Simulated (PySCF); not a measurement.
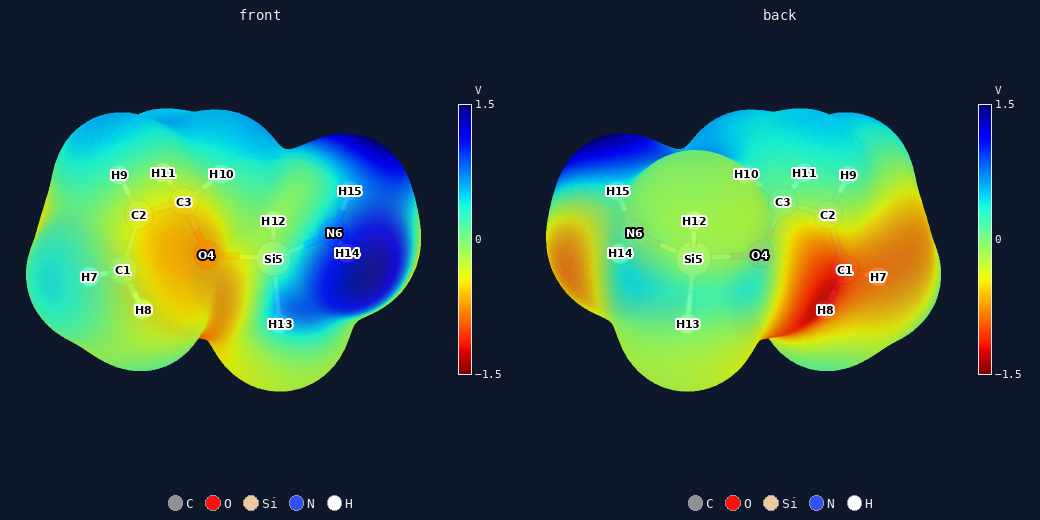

*C3H9NOSi. The molecular electrostatic potential painted on the density surface at 0.001 e/bohr³, seen from the front and from behind; red is negative and blue positive.*

Geometry: PBE0-D3(BJ)/def2-SVP.

Computed with PySCF, PBE0/pcSseg-1, SCF density, gas phase, non-relativistic.

```yaml
atoms:
  - { symbol: C, position_ang: [2.5094, 0.0852, -1.0250] }
  - { symbol: C, position_ang: [1.9340, 0.6488, 0.0351] }
  - { symbol: C, position_ang: [0.5862, 0.2758, 0.5641] }
  - { symbol: O, position_ang: [0.0082, -0.7615, -0.1717] }
  - { symbol: Si, position_ang: [-1.6393, -1.0359, -0.2448] }
  - { symbol: N, position_ang: [-2.5724, 0.3294, -0.7078] }
  - { symbol: H, position_ang: [3.4982, 0.3974, -1.3692] }
  - { symbol: H, position_ang: [1.9964, -0.7108, -1.5707] }
  - { symbol: H, position_ang: [2.4463, 1.4442, 0.5901] }
  - { symbol: H, position_ang: [-0.0596, 1.1792, 0.5543] }
  - { symbol: H, position_ang: [0.6865, -0.0130, 1.6311] }
  - { symbol: H, position_ang: [-2.1541, -1.4320, 1.1008] }
  - { symbol: H, position_ang: [-1.7526, -2.1268, -1.2462] }
  - { symbol: H, position_ang: [-2.4983, 0.7625, -1.6202] }
  - { symbol: H, position_ang: [-3.0099, 0.9395, -0.0296] }
```

**Where is the surface potential most negative and most positive?**

The most negative region (about −1.2 V) lies over O4, the most positive (about +1.5 V) over H14 and H15. O4 is a likely acceptor of a hydrogen bond.

**What dipole moment does the calculation give?**

Its dipole moment is 2.30 D.

Timing: the PBE0/pcSseg-1 NMR shielding run behind this (15 atoms in its input) took 20 s of wall time on one thread of Arm Neoverse V1, with a peak memory of 0.9 GiB. The host was shared, so the time is rough.
